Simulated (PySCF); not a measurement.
**C₇H₁₀N+: a tour of settings**

Aim: see how C₇H₁₀N+ (`[NH3+]Cc1ccccc1`) answers to the choice of functional, basis, grid and SCF options.

Computed with PySCF 2.14.0, with density-fitted response routines of our own, on a single molecule in the gas phase. Atoms are numbered from 0 throughout.

## Step 1: Starting geometry

18 atoms, charge 1, multiplicity 1; geometry from: GFN2-xTB.

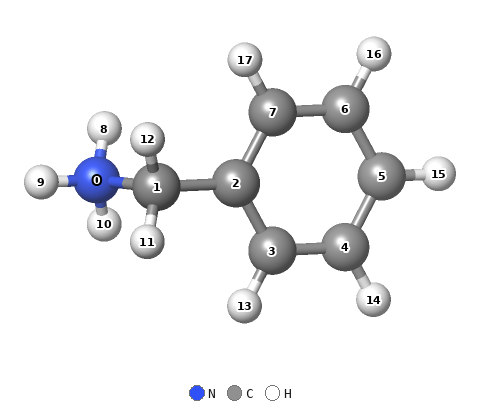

As it starts; nitrogen blue, carbon grey, hydrogen white, atoms numbered.

## Step 2: Nuclear shieldings: PBE0/6-31++G**

Job settings and geometry (Å):

```
{"job": {"kind": "nmr", "xc": "PBE0", "basis": "6-31++G**", "pop": false}, "charge": 1, "multiplicity": 1}
N     -2.395751    -0.276451    -0.639166
C     -1.640147     0.396812     0.480899
C     -0.165144     0.200883     0.272612
C      0.473795    -0.913793     0.805127
C      1.829312    -1.100393     0.599408
C      2.550945    -0.179897    -0.143396
C      1.917624     0.928920    -0.681318
C      0.562287     1.118830    -0.477421
H     -2.101903     0.127758    -1.538185
H     -3.412062    -0.164483    -0.534721
H     -2.164000    -1.278554    -0.650712
H     -1.965959    -0.046458     1.422495
H     -1.899989     1.455867     0.474369
H     -0.083233    -1.624115     1.398907
H      2.322398    -1.959656     1.025110
H      3.608777    -0.322714    -0.296387
H      2.479730     1.650534    -1.252286
H      0.074560     1.993226    -0.883656
```

Method: GIAO PBE0/6-31++G** NMR shielding, non-relativistic, gas phase.

On the command line:

```sh
OMP_NUM_THREADS=1 python probes_run.py task.json out
```

This one command runs all jobs of the session in turn.

The log of the run:

```text
coarse grid: 14864 points
cycle   1  E = -326.9266506781  dE =  1.570e+00  |g| = 3.945e-01  |ddm| = 1.021e+01
cycle   2  E = -326.9173049753  dE =  9.346e-03  |g| = 4.696e-01  |ddm| = 1.206e+01
cycle   3  E = -326.9781737971  dE = -6.087e-02  |g| = 7.680e-02  |ddm| = 6.954e+00
cycle   4  E = -326.9790404854  dE = -8.667e-04  |g| = 4.995e-02  |ddm| = 9.759e-01
cycle   5  E = -326.9797324646  dE = -6.920e-04  |g| = 9.024e-03  |ddm| = 4.448e-01
cycle   6  E = -326.9797533608  dE = -2.090e-05  |g| = 2.591e-03  |ddm| = 8.466e-02
cycle   7  E = -326.9797549357  dE = -1.575e-06  |g| = 4.101e-04  |ddm| = 2.574e-02
final grid: 143168 points
cycle   8  E = -326.9058816346  dE = -4.847e-05  |g| = 8.730e-03  |ddm| = 3.521e-01
cycle   9  E = -326.9058802717  dE =  1.363e-06  |g| = 9.344e-03  |ddm| = 1.322e-01
cycle  10  E = -326.9059020982  dE = -2.183e-05  |g| = 7.173e-04  |ddm| = 9.370e-02
cycle  11  E = -326.9059022017  dE = -1.035e-07  |g| = 3.021e-04  |ddm| = 6.695e-03
cycle  12  E = -326.9059022232  dE = -2.152e-08  |g| = 9.396e-05  |ddm| = 2.524e-03
cycle  13  E = -326.9059022254  dE = -2.160e-09  |g| = 3.480e-05  |ddm| = 6.816e-04
cycle  14  E = -326.9059022257  dE = -3.211e-10  |g| = 4.372e-06  |ddm| = 2.859e-04
converged SCF energy = -326.9059022257

GIAO shielding tensors (ppm)
atom      isotropic    diamagn.    paramagn.     s11        s22        s33       span
  0 N      215.736     321.303    -105.567    199.445    203.837    243.926     44.481
  1 C      146.465     259.889    -113.423    132.460    147.695    159.241     26.781
  2 C       76.136     284.892    -208.756    -13.955     59.695    182.669    196.624
  3 C       73.889     258.214    -184.325    -21.351     64.125    178.894    200.245
  4 C       68.626     276.023    -207.398    -30.774     46.582    190.069    220.843
  5 C       65.494     260.216    -194.722    -36.610     39.874    193.217    229.827
  6 C       68.618     276.095    -207.477    -30.786     46.575    190.065    220.851
  7 C       73.884     258.162    -184.278    -21.359     64.135    178.875    200.234
  8 H       27.141      30.791      -3.650     20.860     25.295     35.268     14.408
  9 H       26.611      23.742       2.868     20.398     21.330     38.104     17.707
 10 H       27.136      30.814      -3.679     20.854     25.287     35.266     14.412
 11 H       27.219      33.960      -6.741     23.215     26.379     32.063      8.848
 12 H       27.221      33.938      -6.718     23.216     26.383     32.063      8.847
 13 H       23.990      25.743      -1.753     20.300     22.921     28.748      8.448
 14 H       23.461      31.485      -8.024     19.867     23.604     26.911      7.044
 15 H       23.352      24.662      -1.311     20.051     23.360     26.644      6.593
 16 H       23.460      31.403      -7.942     19.867     23.604     26.910      7.043
 17 H       23.989      25.673      -1.684     20.300     22.920     28.747      8.447
```

Wall time 23 s (1 thread of Arm Neoverse V2, shared host); peak memory 0.78 GiB.

Shifts follow as δ = σ(reference) − σ, with reference shieldings (ppm) from runs at the same level and on the same kind of geometry: 1H TMS 31.85, 13C TMS 198.5, 15N NH3 272.8. The references are single molecules in the gas phase, so shifts against H2O, NH3, PH3, H3PO4 or CFCl3 are not on the usual liquid scales and can be off by tens of ppm. Atoms listed in one row are averaged.

| atoms | environment | σ (ppm) | δ (ppm) |
| --- | --- | --- | --- |
| C5 | aromatic CH | 65.5 | 133.0 |
| C4, C6 | aromatic CH | 68.6 | 129.8 |
| C3, C7 | aromatic CH | 73.9 | 124.6 |
| C2 | substituted aromatic carbon | 76.1 | 122.3 |
| C1 | sp3 CH2 bonded to N, on an aromatic ring | 146.5 | 52.0 |
| H15 | hydrogen on an aromatic CH | 23.35 | 8.50 |
| H14, H16 | hydrogen on an aromatic CH | 23.46 | 8.39 |
| H13, H17 | hydrogen on an aromatic CH | 23.99 | 7.86 |
| H8, H9, H10 | hydrogen on an ammonium nitrogen | 26.96 | 4.89 |
| H11, H12 | hydrogen on an sp3 CH2 bonded to N, on an aromatic ring | 27.22 | 4.63 |
| N0 | ammonium nitrogen | 215.7 | 57.1 |

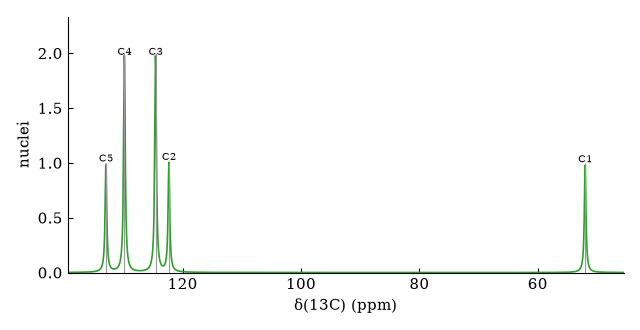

13C lines at the computed shifts, without couplings. Lines are broadened to a width of 0.32 ppm (Lorentzian).

Ring of atoms C2, C3, C4, C5, C6, C7: NICS(0) -8.5, NICS(1) -10.5, NICS(1)zz -29.0 ppm (means of both faces).

## Step 3: Shielding tensors: PBE0/pcSseg-1

The job, as its differences from that of step 2:

```diff
@@ -1,2 +1,2 @@
-{"job": {"kind": "nmr", "xc": "PBE0", "basis": "6-31++G**", "pop": false}, "charge": 1, "multiplicity": 1}
+{"job": {"kind": "nmr", "xc": "PBE0", "basis": "pcSseg-1", "pop": false, "scf": {"conv": 1e-06, "level_shift": 0.3}}, "charge": 1, "multiplicity": 1}
 N     -2.395751    -0.276451    -0.639166
```

Method: GIAO PBE0/pcSseg-1 NMR shielding, non-relativistic, gas phase.

The log of the run:

```text
final grid: 143168 points
cycle   1  E = -326.7671967278  dE =  1.598e+00  |g| = 4.531e-01  |ddm| = 3.896e+00
cycle   2  E = -326.8253030160  dE = -5.811e-02  |g| = 2.692e-01  |ddm| = 7.963e-01
cycle   3  E = -326.8408358975  dE = -1.553e-02  |g| = 3.657e-02  |ddm| = 2.233e-01
cycle   4  E = -326.8413183782  dE = -4.825e-04  |g| = 1.359e-02  |ddm| = 8.234e-02
cycle   5  E = -326.8413884259  dE = -7.005e-05  |g| = 5.906e-03  |ddm| = 2.996e-02
cycle   6  E = -326.8414019335  dE = -1.351e-05  |g| = 1.586e-03  |ddm| = 1.263e-02
cycle   7  E = -326.8414040390  dE = -2.105e-06  |g| = 8.391e-04  |ddm| = 5.157e-03
cycle   8  E = -326.8414045559  dE = -5.169e-07  |g| = 3.362e-04  |ddm| = 2.484e-03
level shift removed, Fock matrix diagonalised once more
converged SCF energy = -326.8414045559

GIAO shielding tensors (ppm)
atom      isotropic    diamagn.    paramagn.     s11        s22        s33       span
  0 N      195.749     319.254    -123.504    179.568    183.198    224.483     44.915
  1 C      132.610     250.622    -118.012    118.067    134.521    145.243     27.176
  2 C       56.952     264.245    -207.293    -43.504     40.730    173.631    217.134
  3 C       52.823     252.169    -199.346    -52.193     42.258    168.403    220.596
  4 C       47.046     253.501    -206.455    -63.181     23.405    180.914    244.096
  5 C       43.516     254.138    -210.622    -69.605     16.716    183.437    253.042
  6 C       47.037     253.499    -206.462    -63.195     23.397    180.910    244.104
  7 C       52.817     252.134    -199.317    -52.200     42.267    168.384    220.584
  8 H       26.978      29.748      -2.770     20.770     25.104     35.059     14.289
  9 H       26.393      24.155       2.238     20.248     20.897     38.034     17.786
 10 H       26.973      29.784      -2.811     20.765     25.097     35.057     14.292
 11 H       27.083      30.642      -3.559     23.049     26.253     31.948      8.899
 12 H       27.085      30.637      -3.552     23.050     26.256     31.949      8.899
 13 H       23.919      32.824      -8.906     20.146     23.003     28.606      8.460
 14 H       23.377      29.509      -6.132     19.801     23.703     26.629      6.828
 15 H       23.224      28.751      -5.527     19.896     23.571     26.205      6.309
 16 H       23.377      29.457      -6.080     19.801     23.702     26.629      6.828
 17 H       23.918      32.778      -8.860     20.146     23.003     28.606      8.460
```

Wall time 20 s (1 thread of Arm Neoverse V2, shared host); peak memory 0.88 GiB.

In short: δ C5 143.4, C4 139.9, C3 134.1, C2 130.0, H15 8.49, H14 8.34 ppm (means over like atoms).

## Step 4: Indirect couplings: mPW1PW91/IGLO-II

The job, as its differences from that of step 3:

```diff
@@ -1,2 +1,2 @@
-{"job": {"kind": "nmr", "xc": "PBE0", "basis": "pcSseg-1", "pop": false, "scf": {"conv": 1e-06, "level_shift": 0.3}}, "charge": 1, "multiplicity": 1}
+{"job": {"kind": "j", "xc": "mPW1PW91", "basis": "IGLO-II"}, "charge": 1, "multiplicity": 1}
 N     -2.395751    -0.276451    -0.639166
```

With the program's defaults for keys left out, this is: mPW1PW91/IGLO-II indirect spin-spin coupling, non-relativistic, gas phase.

The log of the run:

```text
coarse grid: 14864 points
cycle   1  E = -327.2531858313  dE =  1.561e+00  |g| = 4.106e-01  |ddm| = 3.460e+00
cycle   2  E = -327.2472726747  dE =  5.913e-03  |g| = 4.661e-01  |ddm| = 9.304e-01
cycle   3  E = -327.3041248855  dE = -5.685e-02  |g| = 8.795e-02  |ddm| = 4.600e-01
cycle   4  E = -327.3052396418  dE = -1.115e-03  |g| = 5.477e-02  |ddm| = 9.748e-02
cycle   5  E = -327.3060318231  dE = -7.922e-04  |g| = 1.075e-02  |ddm| = 4.907e-02
cycle   6  E = -327.3060604144  dE = -2.859e-05  |g| = 2.888e-03  |ddm| = 8.956e-03
cycle   7  E = -327.3060622145  dE = -1.800e-06  |g| = 5.096e-04  |ddm| = 1.991e-03
final grid: 143168 points
cycle   8  E = -327.2828937091  dE = -8.727e-05  |g| = 6.123e-03  |ddm| = 3.515e-02
cycle   9  E = -327.2828934737  dE =  2.353e-07  |g| = 6.337e-03  |ddm| = 8.526e-03
cycle  10  E = -327.2829026691  dE = -9.195e-06  |g| = 5.472e-04  |ddm| = 4.243e-03
cycle  11  E = -327.2829027092  dE = -4.019e-08  |g| = 3.159e-04  |ddm| = 5.438e-04
cycle  12  E = -327.2829027310  dE = -2.176e-08  |g| = 8.519e-05  |ddm| = 2.488e-04
cycle  13  E = -327.2829027326  dE = -1.618e-09  |g| = 3.621e-05  |ddm| = 8.830e-05
cycle  14  E = -327.2829027330  dE = -3.392e-10  |g| = 3.000e-06  |ddm| = 2.792e-05
converged SCF energy = -327.2829027330

Indirect spin-spin couplings (Hz)
  i      j    bonds     total        FC       PSO       DSO        SD
  0 N    1 C    1     -0.479     1.010    -0.517    -0.081    -0.891
  0 N    2 C    2      0.898     0.693     0.130    -0.019     0.095
  0 N    3 C    3     -0.977    -0.929    -0.014     0.001    -0.036
  0 N    4 C    4      1.148     1.119    -0.015     0.016     0.028
  0 N    5 C    5     -1.166    -1.124    -0.011     0.016    -0.047
  0 N    6 C    4      1.148     1.119    -0.015     0.016     0.028
  0 N    7 C    3     -0.978    -0.930    -0.014     0.001    -0.036
  0 N    8 H    1    -72.442   -70.875    -1.307    -0.255    -0.005
  0 N    9 H    1    -69.317   -67.685    -1.398    -0.233    -0.001
  0 N   10 H    1    -72.499   -70.932    -1.306    -0.255    -0.005
  0 N   11 H    2     -0.903    -0.875    -0.126     0.069     0.029
  0 N   12 H    2     -0.897    -0.869    -0.126     0.069     0.029
  0 N   13 H    4      0.896     0.886     0.003    -0.003     0.010
  0 N   14 H    5     -0.436    -0.445    -0.075     0.079     0.005
  0 N   15 H    6      0.958     0.955    -0.084     0.088    -0.002
  0 N   16 H    5     -0.436    -0.445    -0.075     0.079     0.005
  0 N   17 H    4      0.895     0.885     0.003    -0.003     0.010
  1 C    2 C    1     42.421    43.387    -1.245     0.279         -
  1 C    3 C    2      4.083     4.215    -0.148     0.016         -
  1 C    4 C    3      4.175     4.164     0.072    -0.062         -
  1 C    5 C    4     -0.866    -0.859     0.052    -0.059         -
  1 C    6 C    3      4.176     4.166     0.072    -0.062         -
  1 C    7 C    2      4.083     4.215    -0.148     0.016         -
  1 C    8 H    2     -2.884    -3.038     0.426    -0.272         -
  1 C    9 H    2     -2.036    -2.166     0.487    -0.356         -
  1 C   10 H    2     -2.885    -3.038     0.425    -0.272         -
  1 C   11 H    1    140.001   139.293    -0.198     0.905         -
  1 C   12 H    1    139.947   139.239    -0.198     0.905         -
  1 C   13 H    3      5.636     5.687    -0.170     0.119         -
  1 C   14 H    4      0.524     0.546     0.260    -0.282         -
  1 C   15 H    5      0.747     0.771     0.280    -0.305         -
  1 C   16 H    4      0.524     0.546     0.260    -0.282         -
  1 C   17 H    3      5.637     5.688    -0.170     0.118         -
  2 C    3 C    1     59.886    66.157    -6.559     0.289         -
  2 C    4 C    2     -1.309    -1.230    -0.090     0.011         -
  2 C    5 C    3      9.521     9.056     0.447     0.018         -
  2 C    6 C    2     -1.308    -1.229    -0.090     0.011         -
  2 C    7 C    1     59.918    66.187    -6.559     0.289         -
  2 C    8 H    3      1.311     1.283    -0.151     0.180         -
  2 C    9 H    3      6.112     6.200     0.382    -0.470         -
  2 C   10 H    3      1.305     1.276    -0.151     0.180         -
  2 C   11 H    2     -5.254    -5.064    -0.204     0.014         -
  2 C   12 H    2     -5.264    -5.074    -0.204     0.014         -
  2 C   13 H    2     -0.257     0.900    -0.963    -0.195         -
  2 C   14 H    3      8.497     8.639     0.301    -0.444         -
  2 C   15 H    4     -1.737    -1.721     0.374    -0.390         -
  2 C   16 H    3      8.496     8.639     0.301    -0.444         -
  2 C   17 H    2     -0.241     0.916    -0.962    -0.195         -
  3 C    4 C    1     58.281    64.877    -6.834     0.238         -
  3 C    5 C    2     -1.779    -2.011     0.243    -0.011         -
  3 C    6 C    3      8.163     7.800     0.361     0.002         -
  3 C    7 C    2     -0.420    -0.173    -0.248     0.000         -
  3 C   11 H    3      4.291     4.421    -0.296     0.166         -
  3 C   12 H    3      5.538     5.609     0.307    -0.378         -
  3 C   13 H    1    146.117   145.202    -0.085     1.000         -
  3 C   14 H    2      0.122     1.345    -0.909    -0.314         -
  3 C   15 H    3      8.346     8.463     0.380    -0.497         -
  3 C   16 H    4     -1.564    -1.520     0.389    -0.433         -
  3 C   17 H    3      5.996     6.174     0.310    -0.488         -
  4 C    5 C    1     56.317    62.982    -6.891     0.227         -
  4 C    6 C    2     -1.649    -1.850     0.217    -0.016         -
  4 C    7 C    3      8.168     7.804     0.361     0.002         -
  4 C   11 H    4     -0.161    -0.126     0.168    -0.203         -
  4 C   12 H    4      0.475     0.530     0.254    -0.308         -
  4 C   13 H    2     -1.343    -0.037    -1.003    -0.303         -
  4 C   14 H    1    155.396   154.748    -0.237     0.885         -
  4 C   15 H    2      0.043     1.297    -0.911    -0.343         -
  4 C   16 H    3      7.855     7.983     0.383    -0.511         -
  4 C   17 H    4     -1.224    -1.208     0.419    -0.434         -
  5 C    6 C    1     56.290    62.954    -6.891     0.227         -
  5 C    7 C    2     -1.779    -2.011     0.243    -0.011         -
  5 C    9 H    6      0.176     0.219     0.229    -0.272         -
  5 C   11 H    5      0.182     0.259     0.171    -0.247         -
  5 C   12 H    5      0.183     0.259     0.171    -0.247         -
  5 C   13 H    3      7.073     7.197     0.369    -0.494         -
  5 C   14 H    2     -0.525     0.747    -0.924    -0.348         -
  5 C   15 H    1    155.922   155.385    -0.331     0.868         -
  5 C   16 H    2     -0.532     0.740    -0.924    -0.348         -
  5 C   17 H    3      7.071     7.195     0.369    -0.494         -
  6 C    7 C    1     58.273    64.869    -6.835     0.238         -
  6 C   11 H    4      0.477     0.532     0.254    -0.309         -
  6 C   12 H    4     -0.162    -0.127     0.168    -0.203         -
  6 C   13 H    4     -1.224    -1.208     0.419    -0.434         -
  6 C   14 H    3      7.854     7.982     0.383    -0.511         -
  6 C   15 H    2      0.051     1.305    -0.910    -0.343         -
  6 C   16 H    1    155.420   154.773    -0.237     0.885         -
  6 C   17 H    2     -1.352    -0.045    -1.004    -0.303         -
  7 C   11 H    3      5.539     5.610     0.307    -0.378         -
  7 C   12 H    3      4.294     4.424    -0.296     0.166         -
  7 C   13 H    3      5.998     6.176     0.311    -0.488         -
  7 C   14 H    4     -1.564    -1.521     0.389    -0.433         -
  7 C   15 H    3      8.344     8.461     0.380    -0.497         -
  7 C   16 H    2      0.124     1.347    -0.909    -0.314         -
  7 C   17 H    1    146.100   145.184    -0.085     1.001         -
  8 H    9 H    2    -12.976   -12.742     4.254    -4.488         -
  8 H   10 H    2    -14.143   -13.943     3.946    -4.146         -
  8 H   11 H    3     12.670    12.832     3.281    -3.443         -
  8 H   12 H    3      2.576     2.724     0.402    -0.550         -
  8 H   17 H    5      0.182     0.087    -1.267     1.362         -
  9 H   10 H    2    -12.895   -12.661     4.265    -4.499         -
  9 H   11 H    3      1.833     2.019     0.489    -0.676         -
  9 H   12 H    3      1.840     2.026     0.485    -0.671         -
  9 H   13 H    5     -0.215    -0.135     0.805    -0.886         -
  9 H   15 H    7     -0.277    -0.183     0.960    -1.054         -
  9 H   17 H    5     -0.215    -0.135     0.803    -0.883         -
 10 H   11 H    3      2.583     2.731     0.402    -0.550         -
 10 H   12 H    3     12.660    12.822     3.281    -3.443         -
 10 H   13 H    5      0.181     0.086    -1.266     1.361         -
 11 H   12 H    2    -13.907   -13.793     2.078    -2.192         -
 11 H   13 H    4     -0.359    -0.466    -1.606     1.713         -
 11 H   15 H    6     -0.350    -0.231     1.000    -1.118         -
 11 H   16 H    5      0.188     0.309     1.174    -1.295         -
 11 H   17 H    4     -0.430    -0.305     1.335    -1.460         -
 12 H   13 H    4     -0.432    -0.307     1.335    -1.460         -
 12 H   14 H    5      0.188     0.309     1.174    -1.295         -
 12 H   15 H    6     -0.350    -0.232     1.000    -1.118         -
 12 H   17 H    4     -0.361    -0.468    -1.607     1.714         -
 13 H   14 H    3      7.928     8.202     0.021    -0.295         -
 13 H   16 H    5      0.682     0.861     1.670    -1.849         -
 13 H   17 H    4      1.233     1.435     1.724    -1.927         -
 14 H   15 H    3      7.884     8.157     0.170    -0.443         -
 14 H   16 H    4      0.275     0.468     1.689    -1.883         -
 14 H   17 H    5      0.682     0.861     1.670    -1.849         -
 15 H   16 H    3      7.883     8.156     0.171    -0.443         -
 16 H   17 H    3      7.929     8.202     0.021    -0.294         -
```

Run time: 48 s. Hardware: 1 thread of Arm Neoverse V2, shared host; peak memory 1 GiB.

Couplings of 1 Hz or more, nine at most for each number of bonds, with means over like pairs (isotopes 13C, 1H, 15N):

```csv
pair,bonds,J (Hz),Fermi contact (Hz),dihedral (°)
C5–H15,1,155.9,155.4,–
C4–H14,1,155.4,154.8,–
C3–H13,1,146.1,145.2,–
C1–H11,1,140.0,139.3,–
N0–H8,1,-71.4,-69.8,–
C2–C3,1,59.9,66.2,–
C3–C4,1,58.3,64.9,–
C4–C5,1,56.3,63.0,–
C1–C2,1,42.4,43.4,–
H11–H12,2,-13.9,-13.8,–
H8–H9,2,-13.3,-13.1,–
C2–H11,2,-5.3,-5.1,–
C1–C3,2,4.1,4.2,–
C1–H8,2,-2.6,-2.7,–
C3–C5,2,-1.8,-2.0,–
C4–C6,2,-1.6,-1.9,–
C4–H13,2,-1.3,0.0,–
C2–C4,2,-1.3,-1.2,–
C2–C5,3,9.5,9.1,–
C2–H14,3,8.5,8.6,179
C3–H15,3,8.3,8.5,180
C3–C6,3,8.2,7.8,–
H13–H14,3,7.9,8.2,1
H14–H15,3,7.9,8.2,0
C4–H16,3,7.9,8.0,179
C5–H13,3,7.1,7.2,-179
C3–H17,3,6.0,6.2,-179
C2–H15,4,-1.7,-1.7,–
C3–H16,4,-1.6,-1.5,–
H13–H17,4,1.2,1.4,–
C4–H17,4,-1.2,-1.2,–
N0–C4,4,1.1,1.1,–
```

The spin-dipole term was solved for some atoms only; pairs without it lack that part.

Joined with the shifts from before (PBE0/6-31++G**, unscaled), the couplings predict the line list below for 300 MHz.

1H NMR δ 8.50 (t, J = 7.9 Hz, 1H), 8.39 (t, J = 7.9 Hz, 2H), 7.86 (d, J = 7.9 Hz, 2H), 4.89 (br s, 3H), 4.63 (s, 2H). The letters are first-order; like nuclei with unlike couplings give more lines.

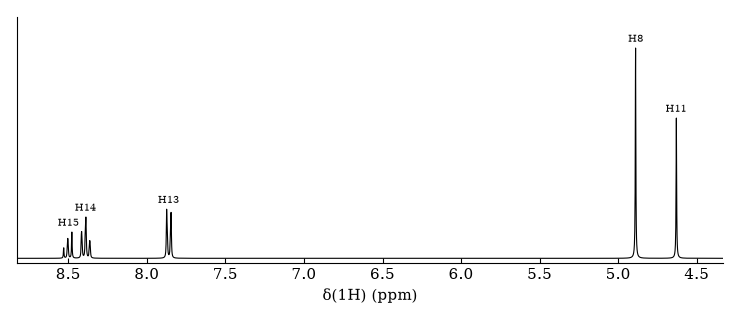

Simulated proton spectrum at 300 MHz, by exact diagonalisation of each spin system; lines 1.2 Hz wide, exchangeable protons uncoupled.

[end of part 1 of 3]
